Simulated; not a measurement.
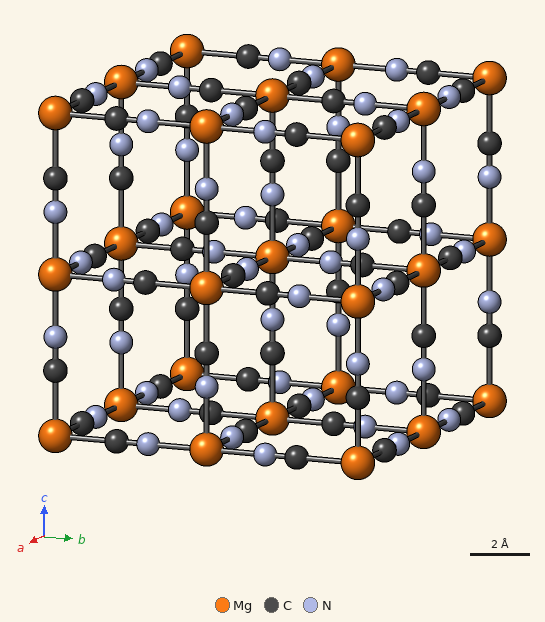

**Figure 1.** The structure as given in the input (ball-and-stick view of the cell 4 times as large as that of the calculation, set on its symmetry axes, seen slightly off an axis). An atom can appear more than once, as a periodic image. Near neighbours in the periodic cell (some may lie outside the picture): Mg has 6 C at 2.26 Å; Mg has 6 N at 2.17 Å; C has 1 Mg at 2.26 Å and 1 N at 1.17 Å; N has 1 C at 1.17 Å and 1 Mg at 2.17 Å.

**Band-structure calculation, with input and output: MgC$_{3}$N$_{3}$**

MgC$_{3}$N$_{3}$ (Fm-3m, 14 atoms in the cell), computed with DFT PBE, scalar-relativistic, plane waves, PAW, no spin polarisation.

The structure was made by a generator, so it may or may not be a known phase.

### Input file
```yaml
crystal:
  lattice:
    - [0.0, 5.5957149431, 5.5957149431]
    - [5.5957149431, 0.0, 5.5957149431]
    - [5.5957149431, 5.5957149431, 0.0]
  atoms:
    - { symbol: Mg, position: [0.0, 0.0, 0.0] }
    - { symbol: Mg, position: [0.5, 0.5, 0.5] }
    - { symbol: C, position: [0.7977007955, 0.2022992045, 0.2022992045] }
    - { symbol: C, position: [0.2022992045, 0.7977007955, 0.2022992045] }
    - { symbol: C, position: [0.2022992045, 0.2022992045, 0.7977007955] }
    - { symbol: C, position: [0.2022992045, 0.7977007955, 0.7977007955] }
    - { symbol: C, position: [0.7977007955, 0.2022992045, 0.7977007955] }
    - { symbol: C, position: [0.7977007955, 0.7977007955, 0.2022992045] }
    - { symbol: "N", position: [0.693489931, 0.306510069, 0.306510069] }
    - { symbol: "N", position: [0.306510069, 0.693489931, 0.306510069] }
    - { symbol: "N", position: [0.306510069, 0.306510069, 0.693489931] }
    - { symbol: "N", position: [0.306510069, 0.693489931, 0.693489931] }
    - { symbol: "N", position: [0.693489931, 0.306510069, 0.693489931] }
    - { symbol: "N", position: [0.693489931, 0.693489931, 0.306510069] }
basis:
  ecutwfc: 420
kpoints:
  mp_grid: { grid: [6, 6, 6] }
  band_path:
    path:
      - [[0.0, 0.0, 0.0], [0.5, 0.0, 0.5], [0.625, 0.25, 0.625]]
      - [[0.375, 0.375, 0.75], [0.0, 0.0, 0.0], [0.5, 0.5, 0.5], [0.5, 0.25, 0.75], [0.5, 0.0, 0.5]]
    npoints: 10
hamiltonian:
  xc: pbe
scf:
  occupations: { method: gaussian, width: 0.1 }
  n_extra_bands: 35
output:
  forces: true
  stress: true
  eigenvalues: true
  populations: true
  dos: { projected: true, de: 0.02, nscf_kmesh: { grid: [8, 8, 8] } }
  bader: false
```

Command:
```bash
dft run input.yaml --threads 1 --pin off --max-ram 2560MiB --backend cpu --events-out ev --progress --plain --runs-dir out
```

### The program's output
```
scf.n_extra_bands = 35 over 37 filled bands (N_el = 74.0): the run solves 72 bands
Engine: dft, x86_64-unknown-linux-gnu
Pseudopotentials: kind: paw
Pseudopotential: Mg, paw, valence charge 10, recommended cutoff 420 eV (normal), Mg.paw
Pseudopotential: C, paw, valence charge 4, recommended cutoff 420 eV (normal), C.paw
Pseudopotential: N, paw, valence charge 5, recommended cutoff 420 eV (normal), N.paw
Functional definition: PBE
  parameter kappa = 0.804
  parameter beta = 0.06672455060314922
  exchange = pbe_x(kappa = kappa, mu = beta*pi^2/3)
  correlation = pbe_c(beta = beta)
Crystal: 14 atoms, lattice volume = 350.426 Å³
Basis set: ecut = 420 eV, 6855 PW (Γ), exchange–correlation on 108×108×108 points (8 copies of the dense FFT grid, shifted against one another)
Bands: 72, of which v1, the nominal top of the filled ones, is band 37 counted from 1 (36 counted from 0)
Symmetry: 48 space group operations
Space group: Fm-3m (ITA 225), of the structure as read, at distance tolerance 7.1e-5 Å
k-points: 16 of 216
Non-local potential: Mg, projectors of the file, l = 0: 3, l = 1: 2, l = 2: 1
Non-local potential: C, projectors of the file, l = 0: 2, l = 1: 2, l = 2: 1
Non-local potential: N, projectors of the file, l = 0: 2, l = 1: 2, l = 2: 1
PAW form: soft (Blöchl's): semilocal exchange-correlation on the pseudo side does not see the compensation charge
PAW one-centre angular grid: Mg, 110 points (default); XC on 64 Gauss nodes
PAW one-centre angular grid: C, 110 points (default); XC on 64 Gauss nodes
PAW one-centre angular grid: N, 110 points (default); XC on 64 Gauss nodes
Initial density: superposition of atomic densities (neutral atoms: chi_scale 0, normalization atom), corrected by the library's trained network
Initial wavefunctions: pseudopotential atomic-orbital guess
Functional: x = pbe(κ = 0.804, μ = 0.2195149727645171), c = pbe(β = 0.06672455060314922)
SCF iter   1: F=—  HF=-7649.692551 eV  |F-HF|=—  |Δ(HF+E_count)|=         —  Δρ=1.33e-2  dr2=8.97e-1  ethr=1.77e-3  ⟨swp⟩=5.0  Hψ=4577  notcnv=0  defer=398
preconditioner: auto → LDOS  [metal: Δε(μ)=0.010 eV  Ē_g=14.971 eV  σ=0.100 eV  W_gap=0.05  n_scr=58 (ndim 8)  ℏωp=15.1 eV  f_vac=0.397  D(μ)=15.89/eV (n_scr^D=136)  β→1.0]
SCF iter   2: F=—  HF=-7649.593775 eV  |F-HF|=—  |Δ(HF+E_count)|=   9.88e-2  Δρ=7.67e-3  dr2=2.29e-1  ethr=1.21e-3  ⟨swp⟩=2.0  Hψ=1427  notcnv=0  defer=445
SCF iter   3: F=—  HF=-7649.599609 eV  |F-HF|=—  |Δ(HF+E_count)|=   5.83e-3  Δρ=6.32e-3  dr2=2.65e-1  ethr=3.09e-4  ⟨swp⟩=2.0  Hψ=1179  notcnv=0  defer=445
SCF iter   4: F=—  HF=-7649.572630 eV  |F-HF|=—  |Δ(HF+E_count)|=   2.70e-2  Δρ=3.89e-3  dr2=7.65e-2  ethr=3.09e-4  ⟨swp⟩=1.0  Hψ=707  notcnv=0  defer=445
SCF iter   5: F=—  HF=-7649.567580 eV  |F-HF|=—  |Δ(HF+E_count)|=   5.05e-3  Δρ=1.89e-3  dr2=1.56e-2  ethr=1.03e-4  ⟨swp⟩=1.0  Hψ=707  notcnv=0  defer=445
SCF iter   6: F=—  HF=-7649.566649 eV  |F-HF|=—  |Δ(HF+E_count)|=   9.31e-4  Δρ=2.84e-4  dr2=2.80e-4  ethr=2.11e-5  ⟨swp⟩=2.0  Hψ=1027  notcnv=0  defer=445
SCF iter   7: F=—  HF=-7649.566637 eV  |F-HF|=—  |Δ(HF+E_count)|=   1.25e-5  Δρ=1.30e-4  dr2=4.83e-5  ethr=3.79e-7  ⟨swp⟩=2.0  Hψ=1299  notcnv=0  defer=445
SCF iter   8: F=—  HF=-7649.566731 eV  |F-HF|=—  |Δ(HF+E_count)|=   9.47e-5  Δρ=5.81e-5  dr2=9.62e-6  ethr=6.52e-8  ⟨swp⟩=2.2  Hψ=1428  notcnv=0  defer=445
SCF iter   9: F=—  HF=-7649.566733 eV  |F-HF|=—  |Δ(HF+E_count)|=   1.33e-6  Δρ=2.20e-5  dr2=1.75e-6  ethr=1.30e-8  ⟨swp⟩=2.9  Hψ=1270  notcnv=0  defer=445
SCF iter  10: F=—  HF=-7649.566733 eV  |F-HF|=—  |Δ(HF+E_count)|=   1.77e-8  Δρ=1.36e-5  dr2=5.20e-7  ethr=2.37e-9  ⟨swp⟩=2.1  Hψ=1095  notcnv=0  defer=445
SCF iter  11: F=-7649.566733 eV  HF=-7649.566733 eV  |F-HF|=2.04e-8  |Δ(HF+E_count)|=   7.86e-8  Δρ=5.10e-6  dr2=9.32e-8  ethr=1.35e-10  ⟨swp⟩=16.9  Hψ=8903  notcnv=0
SCF 1 converged in 11 iterations: F = -7649.566733 eV  dr2 = 9.32e-8
  greatest PAW one-centre occupation: 1.000 electrons in one spin orbital (limit 2), on the Mg atom at site 0 (counted from 0), in its partial waves of l = 0
```

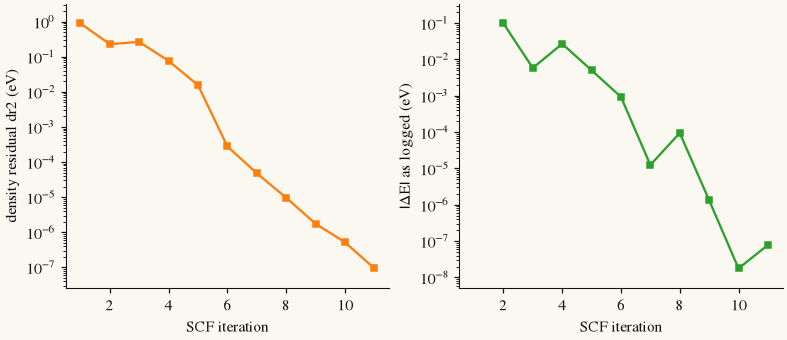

**Figure 2.** Convergence of the self-consistent field: density residual dr2 and size of the energy change against the SCF iteration. The residual falls almost steadily, with no more than small rises.

```
NSCF: frozen V_eff on 62 k-points
NSCF: frozen V_eff on 29 k-points
SCF converged after 11 iterations
Free energy (F): -7649.566733 eV
Harris-Foulkes:  -7649.566733 eV  (|F-HF|=2.04e-8)
Internal energy: -7649.481719 eV  (E = F + TS)
E sigma→0 (E₀):  -7649.524226 eV
Entropy (-TS):   -0.085014 eV (-6.072 meV/atom)
Fermi energy:    -3.986037 eV
--- Per-component energies (eV) ---
  E_band       = -1294.813268
  E_kinetic    = 1422.297223
  E_local      = -9006.931740  (includes V_loc(G=0)·N_el)
  E_nonlocal   = 645.997453
  E_hartree    = 3353.855123
  E_xc         = -683.088876
  E_vxc        = -856.397761  (∫ρ·V_xc dr)
  E_paw        = -1941.850675  (= ΣΔE_a)
  E_vpaw       = -207.486378  (= ΣTr[D̂ρ^β])
  E_aug_tail   = 0.000612  (compensation charges beyond the density's cutoff)
  E_ewald      = -1439.760838
  E_smearing   = -0.085014  (= −TS)
  E_closure    = -0.000000  (closes the sum)
  Σ components = -7649.566733   (vs F -7649.566733, Δ=0.00e0)
--- Forces (eV/Å), atoms counted from 1 ---
  atom   1  Mg     0.00000000    -0.00000000    -0.00000000
  atom   2  Mg     0.00000000     0.00000000     0.00000000
  atom   3  C      0.00080359     0.00000000    -0.00000000
  atom   4  C     -0.00000000     0.00080359    -0.00000000
  atom   5  C      0.00000000     0.00000000     0.00080359
  atom   6  C     -0.00080359    -0.00000000     0.00000000
  atom   7  C      0.00000000    -0.00080359     0.00000000
  atom   8  C      0.00000000    -0.00000000    -0.00080359
  atom   9  N      0.00026609    -0.00000000     0.00000000
  atom  10  N      0.00000000     0.00026609     0.00000000
  atom  11  N     -0.00000000     0.00000000     0.00026609
  atom  12  N     -0.00026609     0.00000000    -0.00000000
  atom  13  N     -0.00000000    -0.00026609    -0.00000000
  atom  14  N     -0.00000000    -0.00000000    -0.00026609
  max |Σ_I F_I| component: 1.70e-16 eV/Å
--- Stress (GPa, compression-positive) ---
        0.016810      -0.000000       0.000000
        0.000000       0.016810       0.000000
        0.000000      -0.000000       0.016810
  P = ⅓ Tr σ = 0.0168 GPa (0.168 kbar)
--- Band table (eV; the first three rows and the last of 16) ---
  k-point 0: bands = ["-75.7524", "-75.4368", "-42.5052", "-42.5052", "-42.5052", "-42.1925", "-42.1925", "-42.1925", "-18.9046", "-18.7764", "-18.7764", "-18.7764", "-18.7242", "-18.7242", "-9.2167", "-7.7587", "-7.7587", "-7.7587", "-7.0056", "-6.9345", "-6.9345", "-5.3041", "-5.3041", "-5.3041", "-5.0596", "-5.0596", "-5.0596", "-4.7043", "-4.7043", "-4.7043", "-4.6580", "-4.6580", "-4.6580", "-4.3214", "-4.3214", "-4.3214", "-3.9035", "-3.9035", "1.8885", "1.8885", "1.8885", "3.0857", "3.0857", "3.0857", "3.6901", "3.8854", "3.8854", "3.8854", "4.9439", "4.9439", "4.9439", "5.5241", "7.0485", "7.1352", "7.1352", "7.1352", "7.4538", "7.4538", "8.3810", "8.3810", "8.3810", "8.9004", "9.4024", "9.4024", "9.4024", "10.7682", "10.7682", "10.7682", "11.2073", "11.2073", "11.2073", "11.8910"]
  k-point 1: bands = ["-75.7524", "-75.4368", "-42.5052", "-42.5052", "-42.5052", "-42.1925", "-42.1925", "-42.1925", "-18.8993", "-18.7820", "-18.7742", "-18.7742", "-18.7266", "-18.7266", "-9.1589", "-7.9724", "-7.7170", "-7.7170", "-7.0000", "-7.0000", "-6.7929", "-5.3943", "-5.2961", "-5.2961", "-5.0145", "-5.0109", "-5.0109", "-4.7337", "-4.7337", "-4.7204", "-4.6733", "-4.6733", "-4.6380", "-4.3443", "-4.3019", "-4.3019", "-3.9179", "-3.9179", "1.9462", "1.9821", "1.9821", "3.0034", "3.1210", "3.1210", "3.8037", "3.8037", "3.8156", "3.9458", "4.8035", "4.8035", "4.8805", "5.5099", "6.9268", "7.0994", "7.0994", "7.1450", "7.3317", "7.3317", "8.3180", "8.6382", "8.6810", "8.6810", "9.5732", "9.5732", "9.5872", "10.5769", "10.8599", "10.8599", "11.1283", "11.2108", "11.2108", "11.7846"]
  k-point 2: bands = ["-75.7524", "-75.4368", "-42.5052", "-42.5052", "-42.5052", "-42.1925", "-42.1925", "-42.1925", "-18.8869", "-18.7950", "-18.7688", "-18.7688", "-18.7322", "-18.7322", "-8.9944", "-8.3315", "-7.6029", "-7.6029", "-7.1596", "-7.1596", "-6.4452", "-5.5857", "-5.2437", "-5.2437", "-4.9550", "-4.9550", "-4.9448", "-4.8239", "-4.8239", "-4.7607", "-4.6708", "-4.6708", "-4.5840", "-4.4041", "-4.2467", "-4.2467", "-3.9616", "-3.9616", "2.0956", "2.2232", "2.2232", "2.8068", "3.1035", "3.1035", "3.7287", "3.7287", "4.1013", "4.1733", "4.4814", "4.4814", "4.7192", "5.2681", "6.8007", "7.0492", "7.0492", "7.1594", "7.1594", "7.2960", "8.0484", "8.3091", "9.3296", "9.3296", "9.7568", "10.0090", "10.0090", "10.2860", "10.8772", "10.8772", "11.0840", "11.1328", "11.1328", "11.3284"]
  k-point 15: bands = ["-75.7524", "-75.4368", "-42.5052", "-42.5052", "-42.5052", "-42.1925", "-42.1925", "-42.1925", "-18.8721", "-18.7847", "-18.7773", "-18.7771", "-18.7452", "-18.7285", "-8.7864", "-8.4212", "-7.7082", "-7.6880", "-7.4659", "-7.0790", "-5.7525", "-5.6209", "-5.5301", "-5.3142", "-5.1704", "-4.9974", "-4.9385", "-4.7862", "-4.7397", "-4.7388", "-4.7367", "-4.5699", "-4.4418", "-4.4414", "-4.2286", "-4.1749", "-4.1478", "-3.9441", "2.0480", "2.4235", "2.7501", "3.1199", "3.2618", "3.3100", "3.5199", "3.5268", "3.5895", "3.7623", "4.3070", "4.7557", "4.9426", "5.2646", "5.5481", "6.1065", "6.8888", "7.6811", "7.7274", "8.1525", "8.2119", "8.6385", "9.1056", "9.3138", "9.6012", "9.9796", "10.5823", "10.6278", "10.7785", "10.8988", "10.9425", "10.9989", "11.1616", "11.1727"]
--- Löwdin populations: 14 sites ---
  site symbol       q [e]
     0     Mg      8.5199
     1     Mg      8.4741
     2      C      4.1051
     3      C      4.1051
     4      C      4.1051
     5      C      4.1051
     6      C      4.1051
     7      C      4.1051
     8      N      5.2650
     9      N      5.2650
    10      N      5.2650
    11      N      5.2650
    12      N      5.2650
    13      N      5.2650
  spilling = 0.010611 (of n_electrons = 74.000000)
```

### File populations.tsv
```
# site	symbol	l	j	q
# orbitals = lowdin
# n_electrons = 74.000000
# spilling = 0.010611
0	Mg	0_2S	-	1.994861
0	Mg	0_3S	-	0.525353
0	Mg	1_2P	-	5.999653
1	Mg	0_2S	-	1.996791
1	Mg	0_3S	-	0.477645
1	Mg	1_2P	-	5.999693
2	C	0_2S	-	1.336877
2	C	1_2P	-	2.768206
3	C	0_2S	-	1.336877
3	C	1_2P	-	2.768206
4	C	0_2S	-	1.336877
4	C	1_2P	-	2.768206
5	C	0_2S	-	1.336877
5	C	1_2P	-	2.768206
6	C	0_2S	-	1.336877
6	C	1_2P	-	2.768206
7	C	0_2S	-	1.336877
7	C	1_2P	-	2.768206
8	N	0_2S	-	1.460755
8	N	1_2P	-	3.804294
9	N	0_2S	-	1.460755
9	N	1_2P	-	3.804294
10	N	0_2S	-	1.460755
10	N	1_2P	-	3.804294
11	N	0_2S	-	1.460755
11	N	1_2P	-	3.804294
12	N	0_2S	-	1.460755
12	N	1_2P	-	3.804294
13	N	0_2S	-	1.460755
13	N	1_2P	-	3.804294
```

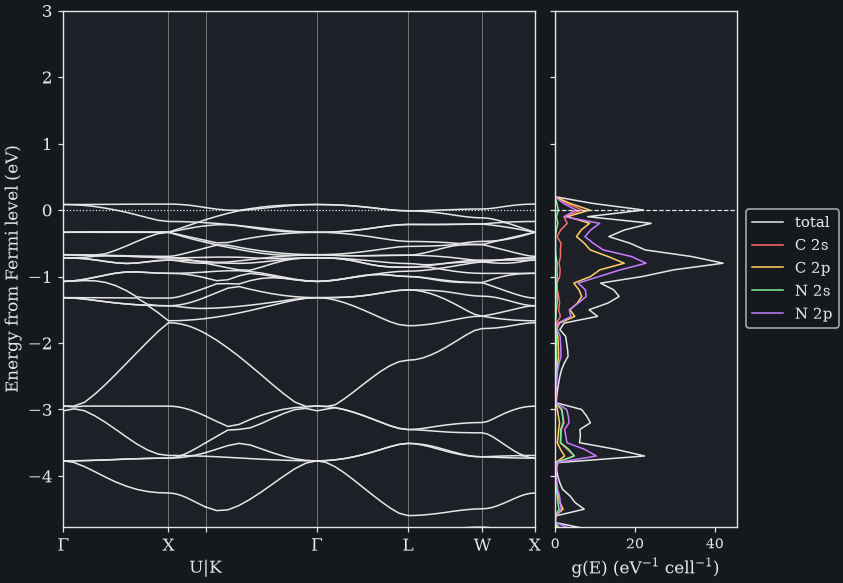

**Figure 3.** Band structure along Γ–X–U|K–Γ–L–W–X and density of states (projected on Löwdin-orthogonalised atomic shells), with energies from the Fermi level. Bands cross the Fermi level: a metal at this level of theory.

### Summary

- outcome: converged
- space group (tolerance 0.01 Å): Fm-3m (225)
- electrons treated: 74
- free energy: −7649.5667 eV
- Fermi energy: −3.986 eV
- gap on the k-point mesh: none (metallic)
- pressure: 0.02 GPa
- largest force (length of the vector): 0.001 eV/Å
- hardware: 1 thread of Intel Xeon (Granite Rapids), 16 GiB of memory available, shared host
- wall time: 46 s
- peak memory: 1.1 GiB
